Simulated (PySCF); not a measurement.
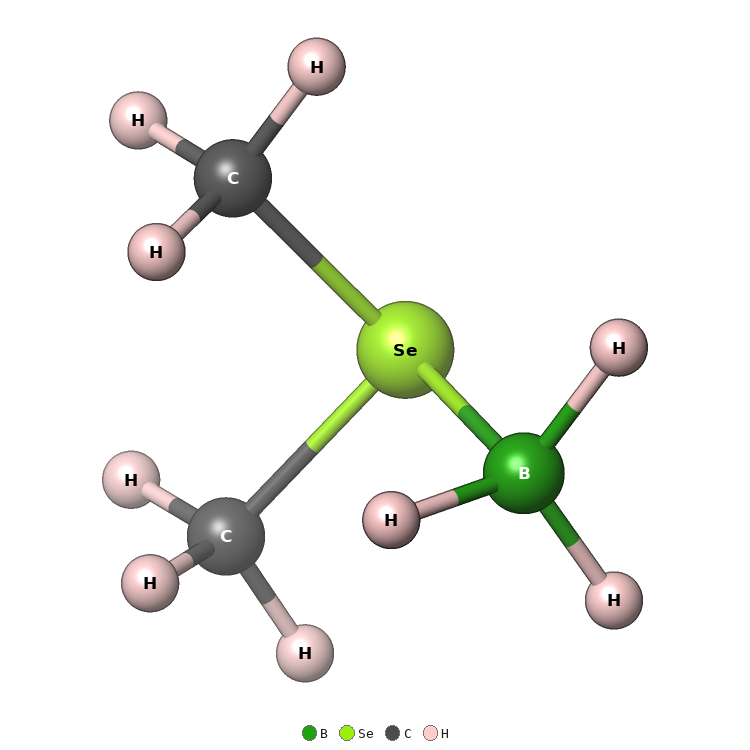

Depth is shown by fading: the farther an atom, the more it takes the colour of the background. The geometry was computed by an optimisation with PBE0-D3(BJ)/def2-SVP. No frequency run is at hand to confirm it as a minimum.

Which symmetry elements does this geometry have?

Answer. It has 1 mirror plane, so the point group is Cs. The group has 2 operations. The geometry is achiral, and symmetry allows a dipole moment.

The PBE0-D3(BJ)/def2-SVP geometry optimisation behind this (13 atoms in its input) needed 1.7 min (wall time) on one thread of AMD EPYC, with a peak memory of 0.5 GiB. The host was shared with other jobs, which can slow a run.
